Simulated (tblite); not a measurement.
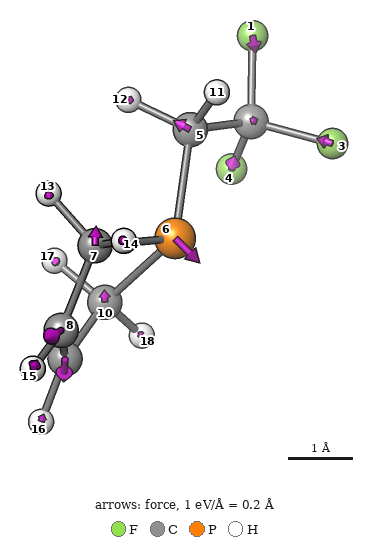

Starting geometry of C6H8F3P with the computed forces as purple arrows. The picture is a ball-and-stick view, seen from a free direction.

Method: GFN2-xTB geometry optimisation, gas phase in tblite 0.8.0. 

Is this structure relaxed? If not, where do the atoms go?

Answer. It isn't relaxed: the largest force vector, on a C atom, is 3.53 eV/Å. The final displacements have little in common with the starting forces (cosine between the two patterns 0.08). The energy falls by 88.6 kJ/mol in 90 geometry steps. The largest moves after the best rigid fit, 1.60 Å, are those of H atoms. Largest moves by element: H 1.60 Å, C 0.76 Å, F 0.70 Å, P 0.56 Å. Among the contacts that change: C–P 1.839 → 1.884 Å, C–H 1.122 → 1.078 Å, C–F 1.389 → 1.347 Å, C–C 1.287 → 1.321 Å. Bond angles that change, for instance: C–P–C 113.0° → 95.0°, C–P–C 112.0° → 97.7°, H–C–H 115.1° → 107.1°. Among other motions, torsion angles change about C–P by about 60°, C–C by about 45°, C–C by about 40°.

Cost: the GFN2-xTB geometry optimisation behind this (18 atoms in its input) took 1.2 s of wall time on one thread of Arm Neoverse N1, with a peak memory of 0.18 GiB. The host was shared, so the time is rough.
